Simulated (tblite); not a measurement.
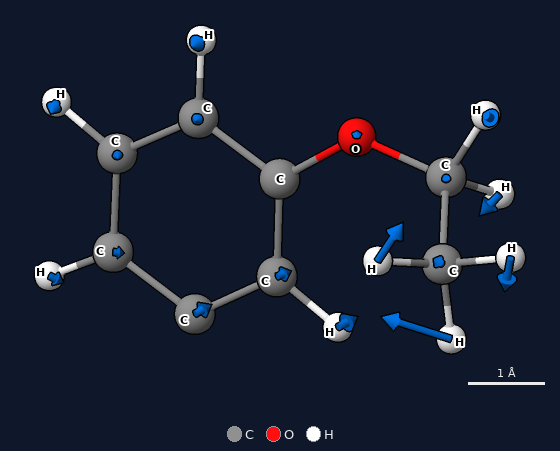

This is a relaxation of C₈H₉O (multiplicity 2). The starting structure is drawn; blue arrows show the displacements, at their true length. The two geometries are superimposed by the best rigid fit.

The picture is a ball-and-stick view, seen at a tilt.

These are results of GFN2-xTB geometry optimisation, gas phase (tblite 0.8.0), not measurements. 

Q: Which element moves most?

A: Hydrogen: up to 1.04 Å, against 0.31 Å for carbon.

Q: Describe the change and its energy.

A: Over 90 geometry steps the energy falls by 13.1 kcal/mol. The largest move after the best rigid fit is that of an H atom, 1.04 Å. Largest moves by element: H 1.04 Å, C 0.31 Å, O 0.12 Å. Among the contacts that change: C–H 1.142 → 1.087 Å, C–C 1.473 → 1.526 Å, C–C 1.398 → 1.362 Å, C–H 1.127 → 1.094 Å. Bond angles that change, for instance: C–O–C 131.5° → 120.2°, H–C–H 102.9° → 109.0°, C–C–O 118.9° → 112.8°. Among other motions, torsion angles change about C–C by about 30°, C–O by about 20°. Cost: 1 s on 1 thread of Arm Neoverse N1 (shared host).
